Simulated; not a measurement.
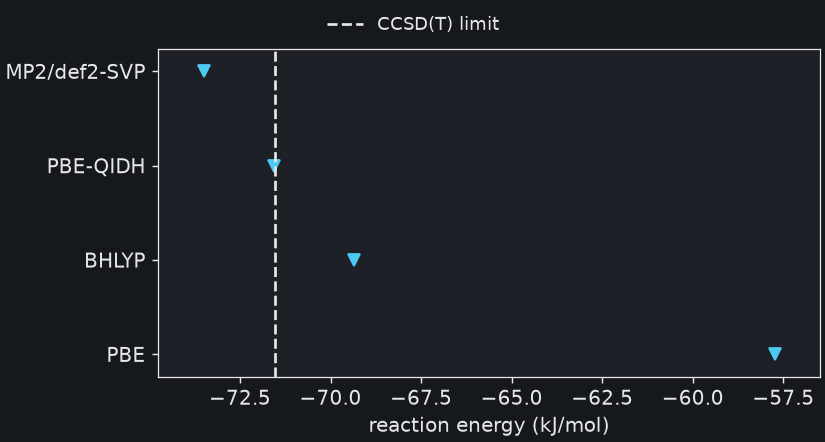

Electronic reaction energy of Si₂H₅OF (O[SiH](F)[SiH3]) + H₂Te ([TeH2]) → SiH₄Te ([SiH3][TeH]) + SiH₃OF (O[SiH2]F) (SMILES in brackets) at several levels (functionals in def2-TZVPP unless a basis is named), isolated molecules at PBE0-D4 triple-zeta geometries, minima by their frequencies, no zero-point or thermal terms. The line is frozen-core CCSD(T) at the basis limit (MP2 extrapolated from triple and quadruple zeta, plus CCSD(T) less MP2 in a smaller set). PBE-QIDH holds a correlation term that converges slowly with the basis, so part of the distance to the limit is basis error. No dispersion term is added to PBE-QIDH. The distance of MP2/def2-SVP to the limit includes basis error. Core potentials past Kr. The limit lies 5.5 kJ/mol from CCSD(T)/def2-TZVPP, so the line itself is uncertain by a part of that.

> What do zero-point energy and temperature add?

Zero-point change 7.7 kJ/mol; at 298.15 K and 1 bar the CCSD(T) limit plus thermal terms gives an enthalpy of reaction of −66.4 and a free energy of −68.0 kJ/mol (harmonic PBE0-D4 modes, ideal gas).

> Give the values.

| level | kJ/mol | less CCSD(T) limit |
| --- | --- | --- |
| MP2/def2-SVP | −73.5 | −2.0 |
| PBE-QIDH | −71.6 | 0.0 |
| BHLYP | −69.4 | 2.2 |
| PBE | −57.7 | 13.8 |
| CCSD(T) limit | −71.5 | 0.0 |

Caveats: outer-core shells are correlated without core-valence functions, which makes the correlated values less sure; spin-orbit coupling is left out, and with Te it can shift these values.
